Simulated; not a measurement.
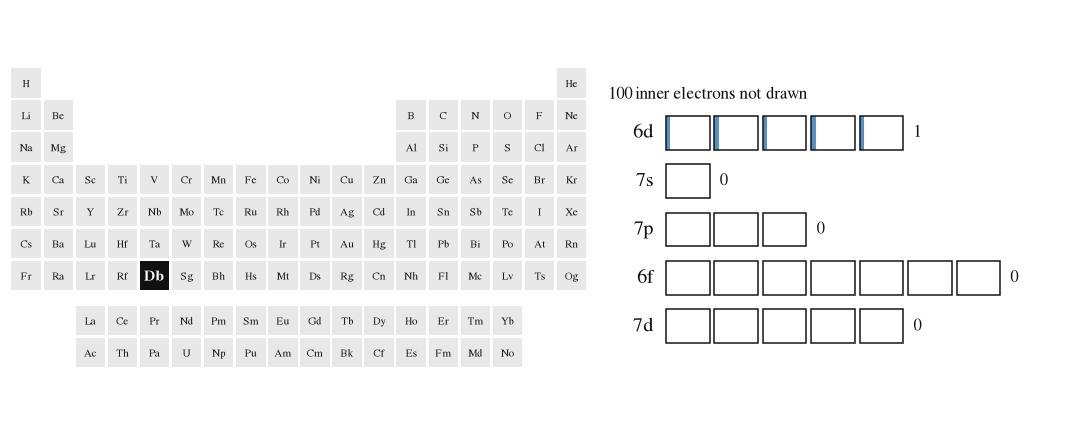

Fig. 1: Left, the place of dubnium in the periodic table; right, the outer shells as the input fills them: a box for each of the 2l + 1 orbitals, shaded by the share of the shell that is filled, with the electron count at the right.

Db⁴⁺: atomic calculation

- system: the dubnium ion Db⁴⁺ in the configuration [Rn] 5f14 6d1 (6d3/2: 1).
- method: Dirac Kohn-Sham, HCTH/407, spin-unpolarised, spherical densities, point nucleus (the in-house radial solver)

**Log**
```
1s1/2   1   2.0000       -5946.57578858
2s1/2   1   2.0000       -1173.48817039
2p1/2   1   2.0000       -1135.21893185
2p3/2   1   4.0000        -856.25174732
3s1/2   1   2.0000        -309.43675016
3p1/2   1   2.0000        -292.28236330
3p3/2   1   4.0000        -225.77223768
3d3/2   1   4.0000        -200.57532596
3d5/2   1   6.0000        -188.35958953
4s1/2   1   2.0000         -85.94494027
4p1/2   1   2.0000         -77.97635155
4p3/2   1   4.0000         -59.50303648
4d3/2   1   4.0000         -47.49029559
4d5/2   1   6.0000         -44.32410792
4f5/2   1   6.0000         -28.47894155
4f7/2   1   8.0000         -27.57324046
5s1/2   1   2.0000         -21.73632837
5p1/2   1   2.0000         -18.36366422
5p3/2   1   4.0000         -13.35816320
5d3/2   1   4.0000          -8.56385164
5d5/2   1   6.0000          -7.83616392
5f5/2   1   6.0000          -2.40807099
5f7/2   1   8.0000          -2.28309081
6s1/2   1   2.0000          -4.55763623
6p1/2   1   2.0000          -3.48349238
6p3/2   1   4.0000          -2.61050081
6d3/2   1   1.0000          -1.44158257
6d5/2   1   0.0000          -1.37098808
7s1/2   1   0.0000          -1.39052053
7p1/2   1   0.0000          -1.12836383
7p3/2   1   0.0000          -0.97448514
6f5/2   1   0.0000          -0.61695536
6f7/2   1   0.0000          -0.61216722
7d3/2   1   0.0000          -0.64784888
7d5/2   1   0.0000          -0.62735663
Etot -39808.43525992394
Ekin 53910.36357926039
Encl -107438.1279094822
Eh 14355.601791329
Exc -636.2727210311368
err 1.1690097579453847e-08
it 16
```

**Orbitals**

```tsv
orbital	occupation	energy (eV)	⟨r⟩ (bohr)	outer maximum (bohr)
1s	2	−161814.6	0.01100	0.00617
2s	2	−31932.2	0.04530	0.0390
2p1/2	2	−30890.9	0.03589	0.0265
2p3/2	4	−23299.8	0.04809	0.0373
3s	2	−8420.2	0.1191	0.111
3p1/2	2	−7953.4	0.1110	0.102
3p3/2	4	−6143.6	0.1328	0.123
3d3/2	4	−5457.9	0.1136	0.0936
3d5/2	6	−5125.5	0.1197	0.0990
4s	2	−2338.7	0.2563	0.246
4p1/2	2	−2121.8	0.2529	0.241
4p3/2	4	−1619.2	0.2936	0.281
4d3/2	4	−1292.3	0.2859	0.267
4d5/2	6	−1206.1	0.2971	0.278
4f5/2	6	−774.951	0.2777	0.229
4f7/2	8	−750.306	0.2830	0.234
5s	2	−591.476	0.5146	0.496
5p1/2	2	−499.701	0.5276	0.504
5p3/2	4	−363.494	0.6114	0.581
5d3/2	4	−233.034	0.6588	0.608
5d5/2	6	−213.233	0.6861	0.631
6s	2	−124.020	1.104	1.02
6p1/2	2	−94.791	1.204	1.09
6p3/2	4	−71.035	1.443	1.30
5f5/2	6	−65.527	0.8768	0.714
5f7/2	8	−62.126	0.9009	0.729
6d3/2	1	−39.227	1.904	1.62
7s	0	−37.838	2.527	2.35
6d5/2	0	−37.306	1.996	1.70
7p1/2	0	−30.704	2.849	2.67
7p3/2	0	−26.517	3.225	3.07
6f5/2	0	−16.788	3.563	3.18
6f7/2	0	−16.658	3.599	3.21
```

**Slater integrals of the outer shells (hartree)**

| integral | value |
| --- | --- |
| F0(6d3/2,6d3/2) | 0.4737 |
| F2(6d3/2,6d3/2) | 0.2557 |
| F4(6d3/2,6d3/2) | 0.1720 |
| F0(6d3/2,5f7/2) | 0.5823 |
| F2(6d3/2,5f7/2) | 0.1884 |
| F4(6d3/2,5f7/2) | 0.0983 |
| G1(6d3/2,5f7/2) | 0.0881 |
| G3(6d3/2,5f7/2) | 0.0713 |
| G5(6d3/2,5f7/2) | 0.0553 |
| F0(6d3/2,5f5/2) | 0.5844 |
| F2(6d3/2,5f5/2) | 0.1839 |
| F4(6d3/2,5f5/2) | 0.0946 |
| G1(6d3/2,5f5/2) | 0.0806 |
| G3(6d3/2,5f5/2) | 0.0665 |
| G5(6d3/2,5f5/2) | 0.0520 |
| F0(6d3/2,6p3/2) | 0.5308 |
| F2(6d3/2,6p3/2) | 0.2718 |
| G1(6d3/2,6p3/2) | 0.3235 |
| G3(6d3/2,6p3/2) | 0.2033 |
| F0(6d3/2,7s1/2) | 0.3954 |

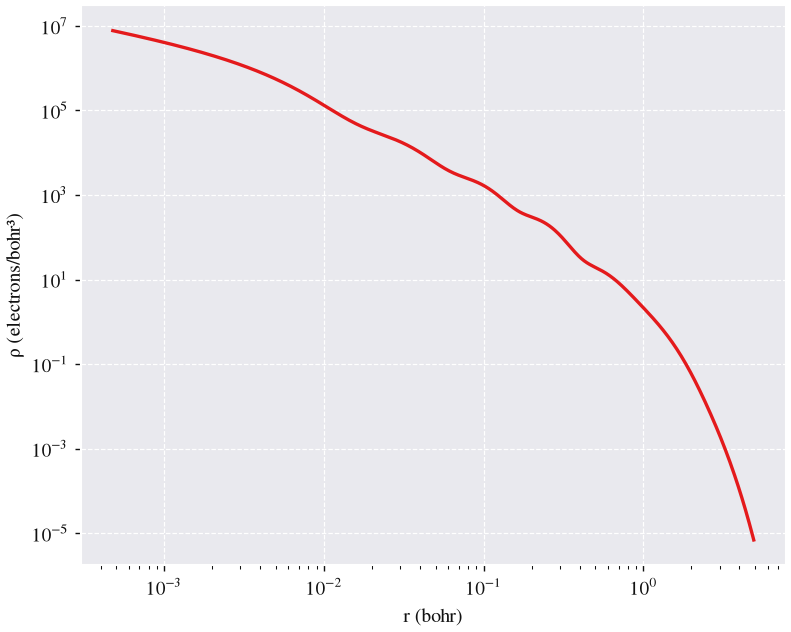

Fig. 2: The electron density ρ(r) on a logarithmic scale. The density falls from 7.7×10⁶ electrons/bohr³ at the inner end (r = 0.00048 bohr) to 0.001 at r = 3.24 bohr, a common measure of the size of an atom or ion. The highest occupied orbital, 6d3/2 (⟨r⟩ = 1.90 bohr, −39.2 eV), is also the most diffuse and sets the fall-off far out: over the last part drawn ln ρ falls by 3.0 per bohr, against 2√(−2ε) = 3.4 for the pure exponential. The steps in the slope mark the shells; the radial density has its minima at 0.015, 0.060, 0.17 and 0.48 bohr.

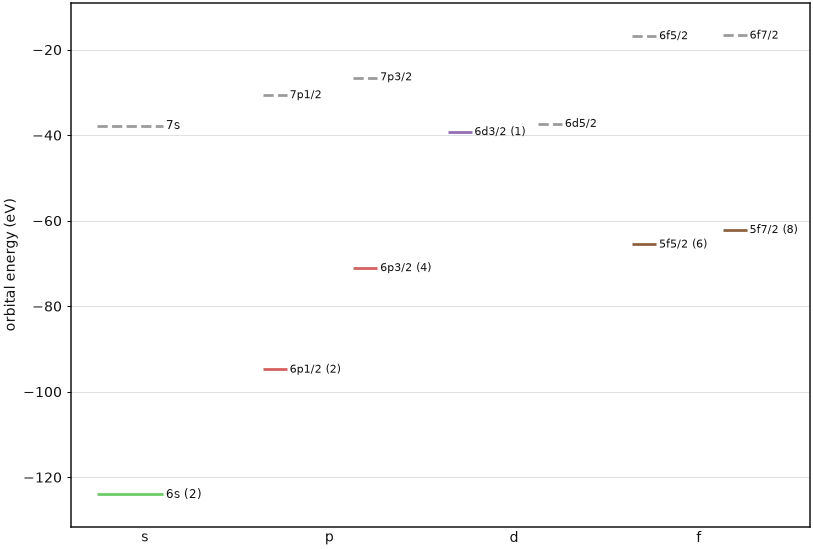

Fig. 3: The outer levels are drawn by angular momentum (occupations in brackets, the lower j at the left of each column, empty levels dashed). The highest occupied level is 6d3/2 at −39.2 eV. From the top down the occupied levels run 6d3/2 (−39.2 eV), 5f7/2 (−62.1 eV), 5f5/2 (−65.5 eV), 6p3/2 (−71.0 eV), 6p1/2 (−94.8 eV), 6s (−124.0 eV). The lowest empty level drawn is 7s at −37.8 eV. Spin-orbit splittings: 6f 0.130 eV, 7p 4.19 eV, 6d 1.92 eV, 5f 3.40 eV.

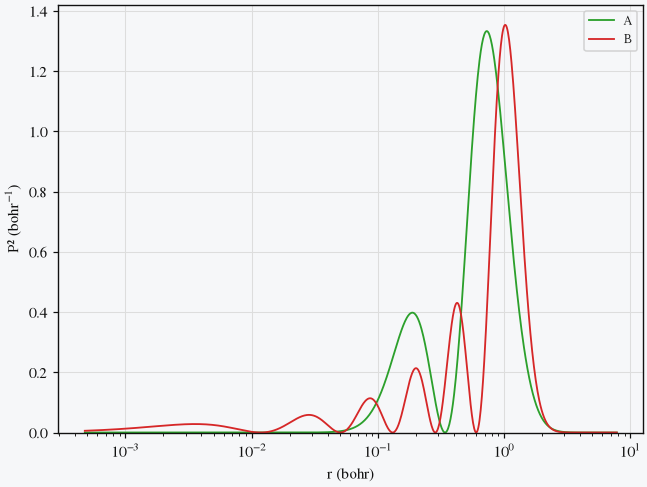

Fig. 4: The radial probability densities P² (large components) of 5f7/2 and 6s. A is 5f7/2; B is 6s. 5f7/2: outer maximum at 0.729 bohr, ⟨r⟩ = 0.901 bohr, 1 node, eigenvalue −62.1 eV; 6s: outer maximum at 1.02 bohr, ⟨r⟩ = 1.10 bohr, 5 nodes, eigenvalue −124.0 eV.

**Input file**
```
Z 105
configuration [Rn] 5f14 6d1 7s0 7p0 6f0 7d0
relativity Dirac
functional hcth_407
spin unpolarised
j_filling energy
nucleus point
c 137.035999084
```

Energies in input and log are in hartree, lengths in bohr.

**Summary**

| quantity | value |
| --- | --- |
| outcome | converged |
| total energy | −39808.4353 hartree |
| kinetic energy | 53910.3636 hartree |
| electron–nucleus energy | −107438.1279 hartree |
| Hartree energy | 14355.6018 hartree |
| exchange–correlation energy | −636.272721 hartree |
| radius at density 0.001 e/bohr³ | 3.24 bohr |
| SCF iterations | 16 |
| hardware | 1 CPU thread, shared host |

Run time: the run behind this took 0.29 s on one thread (processor not recorded).
